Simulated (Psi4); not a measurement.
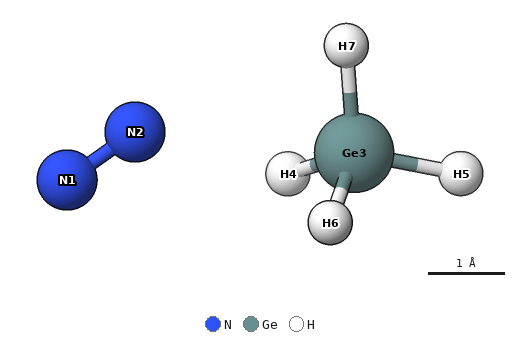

**Figure 1.** The input geometry (ball-and-stick view, seen at a tilt; atoms are numbered from 1 in the order of the input). Sticks mark near contacts.

## Run report: GeN2H4, interaction calculation (part 1 of 2)

The run: interaction calculation of GeN2H4, SMILES N#N.[GeH4]. Method and program: SAPT0/jun-cc-pVDZ, RHF (Psi4 1.11).

The geometry comes from this level: GFN2-xTB.

Input (calc.py)
```python
import psi4

psi4.set_memory(1600000000)
psi4.set_num_threads(1)
psi4.core.set_output_file('output.dat', False)

m = psi4.geometry("""
0 1
N      2.555900     0.276160    -0.667460
N      1.566990     0.707300    -0.470780
--
0 1
Ge    -1.162710    -0.265270     0.319730
H     -0.172470    -0.611140     1.372990
H     -2.464310    -0.881280     0.713010
H     -0.771600    -0.852600    -0.988620
H     -1.344180     1.199300     0.215960
units angstrom
symmetry c1
no_reorient
no_com
""")

psi4.set_options({
    'basis': 'jun-cc-pVDZ',
    'scf_type': 'df',
    'df_basis_scf': 'def2-universal-jkfit',
})

result, w = psi4.energy("sapt0", molecule=m, return_wfn=True)
print(f'total energy {result:.8f} hartree = {result * 27.211386:.5f} eV')
```

Machine: 1 thread of AMD EPYC (Zen 3), 128 GiB of memory available, shared host.

Launched with:
```bash
python calc.py
```

What the program printed
```
=> Loading Basis Set <=

    Name: JUN-CC-PVDZ
    Role: ORBITAL
    Keyword: BASIS

   => Loading Basis Set <=

    Name: JUN-CC-PVDZ
    Role: ORBITAL
    Keyword: BASIS

  //>>>>>>>>>>>>>>>>>>>>>>>>>>>>>>>>>>>//
  //              Dimer HF             //
  //<<<<<<<<<<<<<<<<<<<<<<<<<<<<<<<<<<<//

   => Loading Basis Set <=

    Name: JUN-CC-PVDZ
    Role: ORBITAL
    Keyword: BASIS

         ---------------------------------------------------------
                                   SCF
                              RHF Reference
                        1 Threads,   1525 MiB Core
         ---------------------------------------------------------

  ==> Geometry <==

    Molecular point group: c1
    Full point group: C1

    Geometry (in Angstrom), charge = 0, multiplicity = 1:

       Center              X                  Y                   Z               Mass
    ------------   -----------------  -----------------  -----------------  -----------------
         N            2.555900000000     0.276160000000    -0.667460000000    14.003074004430
         N            1.566990000000     0.707300000000    -0.470780000000    14.003074004430
         GE          -1.162710000000    -0.265270000000     0.319730000000    73.921177761000
         H           -0.172470000000    -0.611140000000     1.372990000000     1.007825032230
         H           -2.464310000000    -0.881280000000     0.713010000000     1.007825032230
         H           -0.771600000000    -0.852600000000    -0.988620000000     1.007825032230
         H           -1.344180000000     1.199300000000     0.215960000000     1.007825032230

  Running in c1 symmetry.

  Rotational constants: A =      1.89270  B =      0.06351  C =      0.06283 [cm^-1]
  Rotational constants: A =  56741.78477  B =   1903.93612  C =   1883.60357 [MHz]
  Nuclear repulsion =  148.838398608618263

  Charge       = 0
  Multiplicity = 1
  Electrons    = 50
  Nalpha       = 25
  Nbeta        = 25

  ==> Algorithm <==

  SCF Algorithm Type is DF.
  DIIS enabled.
  MOM disabled.
  Fractional occupation disabled.
  Guess Type is SAD.
  Energy threshold   = 1.00e-08
  Density threshold  = 1.00e-08
  Integral threshold = 1.00e-12

  ==> Primary Basis <==

  Basis Set: JUN-CC-PVDZ
    Blend: JUN-CC-PVDZ
    Number of shells: 41
    Number of basis functions: 87
    Number of Cartesian functions: 91
    Spherical Harmonics?: true
    Max angular momentum: 2

   => Loading Basis Set <=

    Name: DEF2-UNIVERSAL-JKFIT
    Role: JKFIT
    Keyword: DF_BASIS_SCF

  ==> Integral Setup <==

  DFHelper Memory: AOs need 0.031 GiB; user supplied 1.118 GiB.
  SCF_SUBTYPE=INCORE selected. In-core MEM_DF algorithm will be used.
  Using in-core AOs.

  ==> MemDFJK: Density-Fitted J/K Matrices <==

    J tasked:                   Yes
    K tasked:                   Yes
    wK tasked:                   No
    Memory [MiB]:              1144
    Algorithm:                 Core
    Schwarz Cutoff:           1E-12
    Mask sparsity (%):       0.8984
    Fitting Condition:        1E-10

   => Auxiliary Basis Set <=

  Basis Set: DEF2-UNIVERSAL-JKFIT
    Blend: DEF2-UNIVERSAL-JKFIT
    Number of shells: 134
    Number of basis functions: 492
    Number of Cartesian functions: 637
    Spherical Harmonics?: true
    Max angular momentum: 5

  Minimum eigenvalue in the overlap matrix is 3.4391563271E-04.
  Reciprocal condition number of the overlap matrix is 6.0007438542E-05.
    Using symmetric orthogonalization.

  ==> Pre-Iterations <==

  SCF Guess: Superposition of Atomic Densities via on-the-fly atomic UHF (no occupation information).

   -------------------------
    Irrep   Nso     Nmo
   -------------------------
     A         87      87
   -------------------------
    Total      87      87
   -------------------------

  ==> Iterations <==

                           Total Energy        Delta E     RMS |[F,P]|

   @DF-RHF iter SAD: -2181.62891361560969   -2.18163e+03   0.00000e+00
   @DF-RHF iter   1: -2185.92953169905741   -4.30062e+00   1.28483e-02 ADIIS/DIIS
   @DF-RHF iter   2: -2186.53351290928777   -6.03981e-01   4.67375e-03 ADIIS/DIIS
   @DF-RHF iter   3: -2186.59150484781821   -5.79919e-02   4.66391e-04 ADIIS/DIIS
   @DF-RHF iter   4: -2186.59332994181341   -1.82509e-03   2.33251e-04 ADIIS/DIIS
   @DF-RHF iter   5: -2186.59353968136065   -2.09740e-04   8.84751e-05 DIIS
   @DF-RHF iter   6: -2186.59357949343621   -3.98121e-05   7.88521e-06 DIIS
   @DF-RHF iter   7: -2186.59358029349369   -8.00057e-07   2.06270e-06 DIIS
   @DF-RHF iter   8: -2186.59358035616424   -6.26706e-08   8.97974e-07 DIIS
   @DF-RHF iter   9: -2186.59358037142010   -1.52559e-08   3.30892e-07 DIIS
   @DF-RHF iter  10: -2186.59358037374159   -2.32149e-09   1.14852e-07 DIIS
   @DF-RHF iter  11: -2186.59358037401398   -2.72394e-10   4.28619e-08 DIIS
   @DF-RHF iter  12: -2186.59358037405173   -3.77440e-11   8.45709e-09 DIIS
  Energy and wave function converged.

  ==> Post-Iterations <==

    Orbital Energies [Eh]
    ---------------------

    Doubly Occupied:

       1A   -405.274357     2A    -52.178300     3A    -46.267021
       4A    -46.266888     5A    -46.266849     6A    -15.703081
       7A    -15.699336     8A     -7.197128     9A     -5.172006
      10A     -5.171884    11A     -5.171853    12A     -1.640088
      13A     -1.639516    14A     -1.639403    15A     -1.634931
      16A     -1.634829    17A     -1.486825    18A     -0.793811
      19A     -0.745943    20A     -0.641686    21A     -0.623094
      22A     -0.622405    23A     -0.478923    24A     -0.477988
      25A     -0.464635

    Virtual:

      26A      0.065791    27A      0.065908    28A      0.067632
      29A      0.071013    30A      0.113220    31A      0.121341
      32A      0.133373    33A      0.155080    34A      0.160131
      35A      0.184670    36A      0.195664    37A      0.196227
      38A      0.223333    39A      0.255391    40A      0.257337
      41A      0.292493    42A      0.326880    43A      0.381617
      44A      0.490740    45A      0.495206    46A      0.532824
      47A      0.559249    48A      0.566262    49A      0.610747
      50A      0.645171    51A      0.652834    52A      0.707313
      53A      0.749803    54A      0.863054    55A      0.978766
      56A      1.038505    57A      1.045889    58A      1.125801
      59A      1.133571    60A      1.195617    61A      1.214676
      62A      1.281644    63A      1.327588    64A      1.395365
      65A      1.470745    66A      1.485103    67A      1.494431
      68A      1.745980    69A      1.747421    70A      1.764505
      71A      1.778530    72A      1.792035    73A      1.845906
      74A      1.868707    75A      1.953181    76A      2.006021
      77A      2.006749    78A      2.133025    79A      2.233531
      80A      2.235284    81A      2.240304    82A      2.288865
      83A      2.305642    84A      2.953817    85A      3.005329
      86A      3.008413    87A      3.351817

    Final Occupation by Irrep:
              A
    DOCC [    25 ]
    NA   [    25 ]
    NB   [    25 ]

  @DF-RHF Final Energy: -2186.59358037405173

   => Energetics <=

    Nuclear Repulsion Energy =            148.8383986086182631
    One-Electron Energy =               -3341.0783984593649620
    Two-Electron Energy =                1005.6464194766948594
    Total Energy =                      -2186.5935803740517258

Computation Completed

Properties will be evaluated at   0.000000,   0.000000,   0.000000 [a0]

Properties computed using the SCF density matrix

 Multipole Moments:

 ------------------------------------------------------------------------------------
     Multipole            Electronic (a.u.)      Nuclear  (a.u.)        Total (a.u.)
 ------------------------------------------------------------------------------------

 L = 1.  Multiply by 2.5417464519 to convert [e a0] to [Debye]
 Dipole X            :         24.8779881          -24.7536170            0.1243711
 Dipole Y            :          5.2699960           -5.1970114            0.0729846
 Dipole Z            :         -6.7985659            6.7595881           -0.0389778
 Magnitude           :                                                    0.1493793

 ------------------------------------------------------------------------------------

	total time  =          3 seconds =       0.05 minutes

  //>>>>>>>>>>>>>>>>>>>>>>>>>>>>>>>>>>>//
  //            Monomer A HF           //
  //<<<<<<<<<<<<<<<<<<<<<<<<<<<<<<<<<<<//

  ==> Geometry <==

    Molecular point group: c1
    Full point group: C1

    Geometry (in Angstrom), charge = 0, multiplicity = 1:

       Center              X                  Y                   Z               Mass
    ------------   -----------------  -----------------  -----------------  -----------------
         N            2.555900000000     0.276160000000    -0.667460000000    14.003074004430
         N            1.566990000000     0.707300000000    -0.470780000000    14.003074004430
      Gh(GE)         -1.162710000000    -0.265270000000     0.319730000000    73.921177761000
      Gh(H)          -0.172470000000    -0.611140000000     1.372990000000     1.007825032230
      Gh(H)          -2.464310000000    -0.881280000000     0.713010000000     1.007825032230
      Gh(H)          -0.771600000000    -0.852600000000    -0.988620000000     1.007825032230
      Gh(H)          -1.344180000000     1.199300000000     0.215960000000     1.007825032230

  Running in c1 symmetry.

  Rotational constants: A =      1.89270  B =      0.06351  C =      0.06283 [cm^-1]
  Rotational constants: A =  56741.78477  B =   1903.93612  C =   1883.60357 [MHz]
  Nuclear repulsion =   23.645760039528344

  Charge       = 0
  Multiplicity = 1
  Electrons    = 14
  Nalpha       = 7
  Nbeta        = 7

  ==> Iterations <==

                           Total Energy        Delta E     RMS |[F,P]|

   @DF-RHF iter SAD:  -108.04170271538413   -1.08042e+02   0.00000e+00
   @DF-RHF iter   1:  -108.95342106522618   -9.11718e-01   1.12133e-03 ADIIS/DIIS
   @DF-RHF iter   2:  -108.95899251756505   -5.57145e-03   2.01556e-04 ADIIS/DIIS
   @DF-RHF iter   3:  -108.95921046405451   -2.17946e-04   3.84947e-05 DIIS
   @DF-RHF iter   4:  -108.95922125769019   -1.07936e-05   6.77864e-06 DIIS
   @DF-RHF iter   5:  -108.95922159199519   -3.34305e-07   1.36083e-06 DIIS
   @DF-RHF iter   6:  -108.95922160448831   -1.24931e-08   2.48682e-07 DIIS
   @DF-RHF iter   7:  -108.95922160478899   -3.00687e-10   1.67524e-07 DIIS
   @DF-RHF iter   8:  -108.95922160487811   -8.91163e-11   2.24776e-08 DIIS
   @DF-RHF iter   9:  -108.95922160488584   -7.73070e-12   9.53008e-09 DIIS
  Energy and wave function converged.

  ==> Post-Iterations <==

    Final Occupation by Irrep:
              A
    DOCC [     7 ]
    NA   [     7 ]
    NB   [     7 ]

  @DF-RHF Final Energy:  -108.95922160488584

   => Energetics <=

    Nuclear Repulsion Energy =             23.6457600395283443
    One-Electron Energy =                -194.1628431793503751
    Two-Electron Energy =                  61.5578615349361939
    Total Energy =                       -108.9592216048858404

Computation Completed

Properties will be evaluated at   0.000000,   0.000000,   0.000000 [a0]

Properties computed using the SCF density matrix

 Multipole Moments:

 ------------------------------------------------------------------------------------
     Multipole            Electronic (a.u.)      Nuclear  (a.u.)        Total (a.u.)
```

Time and hardware: the Psi4 run behind this (7 atoms in its input) needed 10 s of wall time on one thread of AMD EPYC 7R43 (Zen 3). The machine was shared, so the time is rough.
